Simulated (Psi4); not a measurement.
# [NO2]+ (SMILES O=[N+]=O) at OMP2/def2-TZVPPD (density fitting for correlation)

Aim: the vertical singlet–triplet gap of [NO2]+ at OMP2/def2-TZVPPD (density fitting for correlation), from 2 runs. 

The results are computed with Psi4 1.11.

1 further run of the same task is left out (it didn't finish).

### 1 The system as given

[NO2]+: 3 atoms, total charge +1, spin state singlet. SMILES: `O=[N+]=O`. The shape is that of a PBE0-D4/def2-TZVP optimisation.

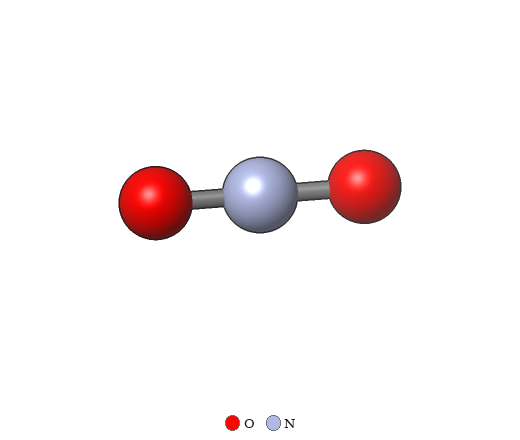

Viewed from a chosen angle; oxygen red, nitrogen light blue.

### 2 The energy at OMP2/def2-TZVPPD (density fitting for correlation)

Input file calc.py:

```python
import psi4

psi4.set_memory('2200 MB')
psi4.set_num_threads(1)
psi4.core.set_output_file('no2.out', False)

mol = psi4.geometry("""
1 1
O     -1.08277527     1.75181391    -0.39604880
N     -0.00001890    -0.00001890     0.00000000
O      1.08279417    -1.75179501     0.39604880
units au
symmetry c1
no_reorient
no_com
""")

psi4.set_options(dict(basis='def2-TZVPPD', puream=True, e_convergence=1e-09, d_convergence=1e-08, scf_type='pk', num_frozen_docc=3))

energy_value = psi4.energy('omp2', molecule=mol)
print(f'omp2 energy: {energy_value:.10f} Eh')
for k, v in sorted(psi4.core.scalar_variables().items()):
    print(f'{k:45s} {v:18.10f}')
```

Command:

```console
$ python calc.py
```

no2.out:

```text
=> Loading Basis Set <=

    Name: DEF2-TZVPPD
    Role: ORBITAL
    Keyword: BASIS

         ---------------------------------------------------------
                                   SCF
                              RHF Reference
                        1 Threads,   2098 MiB Core
         ---------------------------------------------------------

  ==> Geometry <==

    Molecular point group: c1
    Full point group: C1

    Geometry (in Bohr), charge = 1, multiplicity = 1:

       Center              X                  Y                   Z               Mass
    ------------   -----------------  -----------------  -----------------  -----------------
         O           -1.082775270000     1.751813910000    -0.396048800000    15.994914619570
         N           -0.000018900000    -0.000018900000     0.000000000000    14.003074004430
         O            1.082794170000    -1.751795010000     0.396048800000    15.994914619570

  Running in c1 symmetry.

  Rotational constants: A = 4035422177.12465  B =      0.42788  C =      0.42788 [cm^-1]
  Rotational constants: A = 120978913354790.89062  B =  12827.38946  C =  12827.38946 [MHz]
  Nuclear repulsion =   68.664162361828446

  Charge       = 1
  Multiplicity = 1
  Electrons    = 22
  Nalpha       = 11
  Nbeta        = 11

  ==> Algorithm <==

  SCF Algorithm Type is PK.
  DIIS enabled.
  MOM disabled.
  Fractional occupation disabled.
  Guess Type is SAD.
  Energy threshold   = 1.00e-09
  Density threshold  = 1.00e-08
  Integral threshold = 1.00e-12

  ==> Primary Basis <==

  Basis Set: DEF2-TZVPPD
    Blend: DEF2-TZVPPD
    Number of shells: 41
    Number of basis functions: 117
    Number of Cartesian functions: 135
    Spherical Harmonics?: true
    Max angular momentum: 3

  ==> Integral Setup <==

  Using in-core PK algorithm.
   Calculation information:
      Number of atoms:                   3
      Number of AO shells:              41
      Number of primitives:             68
      Number of atomic orbitals:       135
      Number of basis functions:       117

      Integral cutoff                 1.00e-12
      Number of threads:                 1

  Performing in-core PK
  Using 47658312 doubles for integral storage.
  We computed 362161 shell quartets total.
  Whereas there are 371091 unique shell quartets.

  ==> DiskJK: Disk-Based J/K Matrices <==

    J tasked:                  Yes
    K tasked:                  Yes
    wK tasked:                  No
    Memory [MiB]:             1573
    Schwarz Cutoff:          1E-12

  Minimum eigenvalue in the overlap matrix is 4.5847898811E-05.
  Reciprocal condition number of the overlap matrix is 6.1477810076E-06.
    Using symmetric orthogonalization.

  ==> Pre-Iterations <==

  SCF Guess: Superposition of Atomic Densities via on-the-fly atomic UHF (no occupation information).

   -------------------------
    Irrep   Nso     Nmo
   -------------------------
     A        117     117
   -------------------------
    Total     117     117
   -------------------------

  ==> Iterations <==

                        Total Energy        Delta E     RMS |[F,P]|

   @RHF iter SAD:  -203.97268386877408   -2.03973e+02   0.00000e+00
   @RHF iter   1:  -203.62692201979675    3.45762e-01   5.31538e-03 DIIS/ADIIS
   @RHF iter   2:  -203.70603977976873   -7.91178e-02   4.09655e-03 DIIS/ADIIS
   @RHF iter   3:  -203.77640175202751   -7.03620e-02   5.34369e-04 DIIS/ADIIS
   @RHF iter   4:  -203.77751964341041   -1.11789e-03   9.16833e-05 DIIS
   @RHF iter   5:  -203.77759811338598   -7.84700e-05   3.52561e-05 DIIS
   @RHF iter   6:  -203.77760810963676   -9.99625e-06   5.00941e-06 DIIS
   @RHF iter   7:  -203.77760842928188   -3.19645e-07   7.69185e-07 DIIS
   @RHF iter   8:  -203.77760843525689   -5.97501e-09   1.86415e-07 DIIS
   @RHF iter   9:  -203.77760843538073   -1.23833e-10   1.31690e-07 DIIS
   @RHF iter  10:  -203.77760843546608   -8.53504e-11   3.87583e-09 DIIS
  Energy and wave function converged.

  ==> Post-Iterations <==

    Orbital Energies [Eh]
    ---------------------

    Doubly Occupied:

       1A    -21.104314     2A    -21.104242     3A    -16.309259
       4A     -2.116108     5A     -1.976786     6A     -1.265976
       7A     -1.201603     8A     -1.201603     9A     -1.179003
      10A     -0.923138    11A     -0.923138

    Virtual:

      12A     -0.221960    13A     -0.221960    14A     -0.143030
      15A     -0.071731    16A     -0.071731    17A     -0.059839
      18A     -0.033815    19A     -0.010977    20A     -0.010977
      21A      0.046797    22A      0.081519    23A      0.101265
      24A      0.101265    25A      0.142265    26A      0.243542
      27A      0.263026    28A      0.267733    29A      0.267733
      30A      0.269448    31A      0.269448    32A      0.286621
      33A      0.286621    34A      0.322634    35A      0.322634
      36A      0.444698    37A      0.444698    38A      0.457744
      39A      0.464435    40A      0.464435    41A      0.469259
      42A      0.579103    43A      0.692350    44A      0.785145
      45A      0.846757    46A      0.846757    47A      0.907279
      48A      0.929880    49A      0.929880    50A      0.952622
      51A      0.952622    52A      1.134070    53A      1.218141
      54A      1.218141    55A      1.293213    56A      1.537802
      57A      1.537802    58A      1.800847    59A      1.800847
      60A      1.835765    61A      1.835765    62A      2.045387
      63A      2.045387    64A      2.108846    65A      2.254465
      66A      2.257497    67A      2.402725    68A      2.579414
      69A      2.579414    70A      3.002079    71A      3.002080
      72A      3.225235    73A      3.366805    74A      3.428744
      75A      3.428744    76A      3.543289    77A      3.626891
      78A      3.626891    79A      3.717200    80A      3.717200
      81A      4.188430    82A      4.188430    83A      4.404284
      84A      4.404284    85A      4.404446    86A      4.508811
      87A      4.508811    88A      4.525642    89A      5.103639
      90A      5.103639    91A      5.195194    92A      5.195194
      93A      5.306962    94A      5.306962    95A      5.695154
      96A      5.920203    97A      6.113951    98A      6.113951
      99A      6.321601   100A      6.400247   101A      6.400247
     102A      6.461387   103A      6.461387   104A      6.497217
     105A      6.497217   106A      6.578392   107A      6.578392
     108A      7.167261   109A      7.371446   110A      7.371446
     111A      7.905241   112A      7.905241   113A      8.015250
     114A      9.257519   115A     34.024854   116A     45.497352
     117A     46.642068

    Final Occupation by Irrep:
              A
    DOCC [    11 ]
    NA   [    11 ]
    NB   [    11 ]

  @RHF Final Energy:  -203.77760843546608

   => Energetics <=

    Nuclear Repulsion Energy =             68.6641623618284456
    One-Electron Energy =                -406.2731969029244965
    Two-Electron Energy =                 133.8314261056299586
    Total Energy =                       -203.7776084354660782

Computation Completed

Properties will be evaluated at   0.000000,   0.000000,   0.000000 [a0]

Properties computed using the SCF density matrix

 Multipole Moments:

 ------------------------------------------------------------------------------------
     Multipole            Electronic (a.u.)      Nuclear  (a.u.)        Total (a.u.)
 ------------------------------------------------------------------------------------

 L = 1.  Multiply by 2.5417464519 to convert [e a0] to [Debye]
 Dipole X            :         -0.0000194            0.0000189           -0.0000005
 Dipole Y            :         -0.0000502            0.0000189           -0.0000313
 Dipole Z            :          0.0000043            0.0000000            0.0000043
 Magnitude           :                                                    0.0000316

 ------------------------------------------------------------------------------------

	total time  =          5 seconds =       0.08 minutes
  Constructing Basis Sets for DFOCC...

   => Loading Basis Set <=

    Name: (DEF2-TZVPPD AUX)
    Role: JKFIT
    Keyword: DF_BASIS_SCF

   => Loading Basis Set <=

    Name: (DEF2-TZVPPD AUX)
    Role: RIFIT
    Keyword: DF_BASIS_CC

  Module DFOCC Options:
  ----------------------------------------------------------------------------
  ACTIVE                        => (empty)
  BASIS_RELATIVISTIC            => (empty)
  BENCH                         => (empty)
  CC_DIIS_MAX_VECS              => (empty)
  CC_DIIS_MIN_VECS              => (empty)
  CC_LAMBDA                     => (empty)
  CC_MAXITER                    => (empty)
  CC_TYPE                       => (empty)
  CHOLESKY                      => FALSE           !
  CHOLESKY_TOLERANCE            => (empty)
  CI_TYPE                       => (empty)
  COMPUT_S2                     => (empty)
  CUBEPROP_BASIS_FUNCTIONS      => (empty)
  CUBEPROP_FILEPATH             => (empty)
  CUBEPROP_ISOCONTOUR_THRESHOLD => (empty)
  CUBEPROP_ORBITALS             => (empty)
  CUBEPROP_TASKS                => (empty)
  CUBIC_BASIS_TOLERANCE         => (empty)
  CUBIC_BLOCK_MAX_POINTS        => (empty)
  CUBIC_GRID_OVERAGE            => (empty)
  CUBIC_GRID_SPACING            => (empty)
  CUTOFF                        => (empty)
  DDX                           => (empty)
  DEBUG                         => (empty)
  DERTYPE                       => (empty)
  DF_BASIS_CC                   => (empty)
  DIE_IF_NOT_CONVERGED          => (empty)
  DKH_ORDER                     => (empty)
  DOCC                          => (empty)
  DO_DIIS                       => (empty)
  DO_LEVEL_SHIFT                => (empty)
  DO_SCS                        => FALSE           !
  DO_SOS                        => FALSE           !
  E3_SCALE                      => (empty)
  EKT_IP                        => (empty)
  EXTERNAL_POTENTIAL_SYMMETRY   => (empty)
  E_CONVERGENCE                 => 1e-09           !
  FREEZE_CORE                   => (empty)
  FREEZE_CORE_POLICY            => (empty)
  FROZEN_DOCC                   => (empty)
  FROZEN_UOCC                   => (empty)
  HESS_TYPE                     => (empty)
  INTEGRAL_CUTOFF               => (empty)
  INTEGRAL_PACKAGE              => (empty)
  LEVEL_SHIFT                   => (empty)
  LINEQ_SOLVER                  => (empty)
  LITERAL_CFOUR                 => (empty)
  LS_THC_BASIS_TOLERANCE        => (empty)
  LS_THC_DF                     => (empty)
  LS_THC_PRUNING_SCHEME         => (empty)
  LS_THC_RADIAL_POINTS          => (empty)
  LS_THC_SPHERICAL_POINTS       => (empty)
  LS_THC_S_EPSILON              => (empty)
  LS_THC_WEIGHTS_TOLERANCE      => (empty)
  MAT_NUM_COLUMN_PRINT          => (empty)
  MAX_MOGRAD_CONVERGENCE        => (empty)
  MAX_RADIAL_MOMENT             => (empty)
  MBIS_D_CONVERGENCE            => (empty)
  MBIS_MAXITER                  => (empty)
  MBIS_PRUNING_SCHEME           => (empty)
  MBIS_RADIAL_POINTS            => (empty)
  MBIS_SPHERICAL_POINTS         => (empty)
  MOLDEN_WITH_VIRTUAL           => (empty)
  MOLDEN_WRITE                  => (empty)
  MO_DIIS_NUM_VECS              => (empty)
  MO_MAXITER                    => (empty)
  MO_STEP_MAX                   => (empty)
  MP2_AMP_TYPE                  => (empty)
  MP2_OS_SCALE                  => (empty)
  MP2_SOS_SCALE                 => (empty)
  MP2_SOS_SCALE2                => (empty)
  MP2_SS_SCALE                  => (empty)
  MP2_TYPE                      => (empty)
  MP_TYPE                       => (empty)
  NAT_ORBS                      => FALSE           !
  NUM_FROZEN_DOCC               => 3               !
  NUM_FROZEN_UOCC               => (empty)
  NUM_GPUS                      => (empty)
  OCC_ORBS_PRINT                => (empty)
  OEPROP                        => (empty)
  OO_SCALE                      => (empty)
  OPT_METHOD                    => (empty)
  ORBITAL_OPTIMIZER_PACKAGE     => (empty)
  ORB_OPT                       => TRUE            !
  ORB_RESP_SOLVER               => (empty)
  ORTH_TYPE                     => (empty)
  PARENT_SYMMETRY               => (empty)
  PCG_BETA_TYPE                 => (empty)
  PCG_CONVERGENCE               => (empty)
  PCG_MAXITER                   => (empty)
  PCM                           => (empty)
  PE                            => (empty)
  PPL_TYPE                      => (empty)
  PRINT                         => (empty)
  PRINT_NOONS                   => (empty)
  PROPERTIES                    => (empty)
  PROPERTIES_ORIGIN             => (empty)
  PUREAM                        => TRUE            !
  QCHF                          => (empty)
  QC_MODULE                     => (empty)
  RAS1                          => (empty)
  RAS2                          => (empty)
  RAS3                          => (empty)
  RAS4                          => (empty)
  READ_SCF_3INDEX               => (empty)
  REGULARIZATION                => (empty)
  REG_PARAM                     => (empty)
  RELATIVISTIC                  => (empty)
  REMP_A                        => (empty)
  RESTRICTED_DOCC               => (empty)
  RESTRICTED_UOCC               => (empty)
  RMS_MOGRAD_CONVERGENCE        => (empty)
  R_CONVERGENCE                 => (empty)
  SCF_TYPE                      => PK              !
  SCREENING                     => (empty)
  SCS_TYPE                      => (empty)
  SOCC                          => (empty)
  SOS_TYPE                      => (empty)
  TRIPLES_IABC_TYPE             => (empty)
  WFN                           => (empty)
  WFN_TYPE                      => DF-OMP2         !
  WRITER_FILE_LABEL             => (empty)
  ZORA_BASIS_TOLERANCE          => (empty)
  ZORA_NR_DEBUG                 => (empty)
  ZORA_PRUNING_SCHEME           => (empty)
  ZORA_RADIAL_POINTS            => (empty)
  ZORA_SPHERICAL_POINTS         => (empty)

	Warning: cc_lambda option is changed to TRUE
	For this residual convergence, default PCG convergence is:     1.00e-07
	For this energy convergence, default RMS orbital gradient is:     3.16e-07
	For this energy convergence, default MAX orbital gradient is:     2.00e-06

 ==============================================================================
 ==============================================================================
 ==============================================================================

                      DF-OMP2 (DF-OO-MP2)

 ==============================================================================
 ==============================================================================
 ==============================================================================

	MO Hessian type is changed to 'HF'
	MO spaces...

	 FC   OCC   VIR   FV
	----------------------
	  3    8   106    0
	Number of basis functions in the DF-HF basis: 231
	Number of basis functions in the DF-CC basis: 276

	Minimum required memory for amplitudes:     16.46 MB

	Computing DF-MP2 energy using SCF MOs (Canonical DF-MP2)...
	=======================================================================
	Nuclear Repulsion Energy (a.u.)    :    68.66416236182845
	DF-HF Energy (a.u.)                :  -203.77760843546608
	REF Energy (a.u.)                  :  -203.77760843546608
	DF-MP2 Correlation Energy (a.u.)   :    -0.68370273459581
	DF-MP2 Total Energy (a.u.)         :  -204.46131117006189
	=======================================================================

	Number of independent-pairs: 1190

 ==============================================================================
 ================ Performing DF-OMP2 iterations... ============================
 ==============================================================================
	            Minimizing DF-MP2-L Functional
	            ------------------------------
 Iter       E_total           DE           RMS MO Grad      MAX MO Grad      RMS T2
 ----    ---------------    ----------     -----------      -----------     ----------
	successfully fired up coupled DIIS...
   1     -204.4847511997     -2.34e-02       1.41e-03         1.61e-02        4.47e-05
   2     -204.4858237252     -1.07e-03       4.11e-04         4.22e-03        1.02e-05
   3     -204.4859357048     -1.12e-04       1.07e-04         2.34e-03        7.48e-07
   4     -204.4859456569     -9.95e-06       7.56e-05         1.60e-03        1.55e-07
   5     -204.4859553833     -9.73e-06       4.14e-05         1.13e-03        6.69e-08
   6     -204.4859584736     -3.09e-06       2.76e-05         6.98e-04        2.79e-08
   7     -204.4859604359     -1.96e-06       7.84e-06         1.57e-04        1.47e-08
   8     -204.4859605374     -1.02e-07       4.11e-06         8.38e-05        6.10e-09
   9     -204.4859605644     -2.70e-08       1.78e-06         3.92e-05        2.20e-09
  10     -204.4859605686     -4.25e-09       1.28e-06         2.81e-05        9.39e-10
  11     -204.4859605728     -4.19e-09       5.20e-07         1.12e-05        1.72e-09
  12     -204.4859605733     -4.43e-10       3.50e-07         7.68e-06        3.76e-10
  13     -204.4859605735     -2.54e-10       1.49e-07         3.43e-06        7.50e-10
  14     -204.4859605735     -3.87e-11       6.87e-08         1.52e-06        9.10e-11
  15     -204.4859605736     -8.73e-12       3.19e-08         7.10e-07        1.71e-10
  16     -204.4859605736     -1.93e-12       6.58e-09         1.66e-07        2.65e-11
  17     -204.4859605736      0.00e+00       3.80e-09         9.60e-08        6.83e-12

 ==============================================================================
 ======================== DF-OMP2 ITERATIONS ARE CONVERGED ====================
 ==============================================================================

	Computing MP2 energy using optimized MOs...
	=======================================================================
	Nuclear Repulsion Energy (a.u.)    :    68.66416236182845
	DF-HF Energy (a.u.)                :  -203.77760843546608
	REF Energy (a.u.)                  :  -203.74678131687205
	DF-MP2 Correlation Energy (a.u.)   :    -0.70835213809477
	DF-MP2 Total Energy (a.u.)         :  -204.48596057356085
	=======================================================================

	=======================================================================
	================ DF-OMP2 FINAL RESULTS ================================
	=======================================================================
	Nuclear Repulsion Energy (a.u.)    :    68.66416236182845
	DF-HF Energy (a.u.)                :  -203.77760843546608
	REF Energy (a.u.)                  :  -203.74678131687205
	DF-OMP2 Correlation Energy (a.u.)  :    -0.70835213808959
	Edfomp2 - Eref (a.u.)              :    -0.73917925668363
	DF-OMP2 Total Energy (a.u.)        :  -204.48596057355567
	=======================================================================

	total time  =         14 seconds =       0.23 minutes
```

Standard output:

```text
omp2 energy: -204.4859605736 Eh
CURRENT CORRELATION ENERGY                         -0.7083521381
CURRENT ENERGY                                   -204.4859605736
CURRENT REFERENCE ENERGY                         -203.7776084355
DD SOLVATION ENERGY                                 0.0000000000
HF KINETIC ENERGY                                 203.3893425042
HF POTENTIAL ENERGY                              -407.1669509397
HF TOTAL ENERGY                                  -203.7776084355
HF VIRIAL RATIO                                     2.0019089787
MP2 CORRELATION ENERGY                             -0.6837027346
MP2 DOUBLES ENERGY                                 -0.6837027346
MP2 SINGLES ENERGY                                  0.0000000000
MP2 TOTAL ENERGY                                 -204.4613111701
NUCLEAR REPULSION ENERGY                           68.6641623618
OMP2 CORRELATION ENERGY                            -0.7083521381
OMP2 REFERENCE CORRECTION ENERGY                    0.0308271186
OMP2 TOTAL ENERGY                                -204.4859605736
ONE-ELECTRON ENERGY                              -406.2731969029
PCM POLARIZATION ENERGY                             0.0000000000
PE ENERGY                                           0.0000000000
SCF ITERATION ENERGY                             -203.7776084355
SCF ITERATIONS                                     10.0000000000
SCF TOTAL ENERGY                                 -203.7776084355
SCS(N)-MP2 CORRELATION ENERGY                     203.7776084355
SCS(N)-MP2 TOTAL ENERGY                             0.0000000000
SCS(N)-OMP2 CORRELATION ENERGY                    203.7776084355
SCS(N)-OMP2 TOTAL ENERGY                            0.0000000000
SCS-MP2 CORRELATION ENERGY                        203.7776084355
SCS-MP2 TOTAL ENERGY                                0.0000000000
SCS-OMP2 CORRELATION ENERGY                       203.7776084355
SCS-OMP2 TOTAL ENERGY                               0.0000000000
SOS-MP2 CORRELATION ENERGY                        203.7776084355
SOS-MP2 TOTAL ENERGY                                0.0000000000
SOS-OMP2 CORRELATION ENERGY                       203.7776084355
SOS-OMP2 TOTAL ENERGY                               0.0000000000
TWO-ELECTRON ENERGY                               133.8314261056
```

Wall time 20 s (1 thread of Intel Xeon Platinum 8259CL at 2.50GHz (Skylake/Cascade Lake), shared host); peak memory 0.55 GiB.

(Part 1 of 2 ends here.)
